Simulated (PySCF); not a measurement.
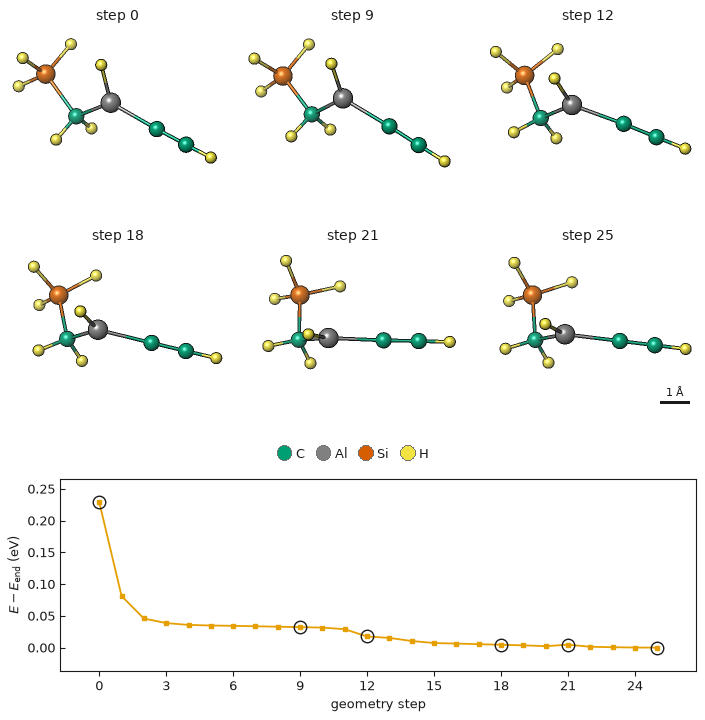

Frames of a relaxation of C$_{3}$H$_{7}$AlSi, marked on the history of the run. A ball-and-stick model, seen from a free direction.

The start comes from GFN2-xTB. Its atoms were then displaced at random by about 0.01 Å.

Method: PySCF, PBE0-D3(BJ)/def2-SVP geometry optimisation, gas phase. 

Question: What happens along the run?

Answer: An H atom moves most after the best rigid fit: 1.96 Å. By element the largest moves are H 1.96 Å, C 0.98 Å, Al 0.85 Å, Si 0.59 Å. Near-neighbour distances that change, for instance: C–H 1.023 → 1.076 Å, H–Si 1.456 → 1.497 Å, Al–C 1.953 → 1.915 Å, C–Si 1.907 → 1.878 Å. Among the angles between lasting bonds that change: C–Al–C 129.8° → 118.9°, C–Al–H 113.1° → 119.0°, H–C–H 103.0° → 108.0°. Groups turn about Al–C by about 75°. Over 25 geometry steps the energy falls by 0.229 eV. Cost: 2.1 min on 1 thread of Arm Neoverse V1 (shared host). From step 0 to 9: an H atom moves most (0.48 Å), energy −0.197 eV. From step 9 to 12: H atoms move most (0.61 Å), energy −0.015 eV. From step 12 to 18: an H atom moves most (0.45 Å), energy −0.013 eV. From step 18 to 21: H atoms move most (0.68 Å), energy +0.000 eV. From step 21 to 25: an H atom moves most (0.29 Å), energy −0.005 eV.
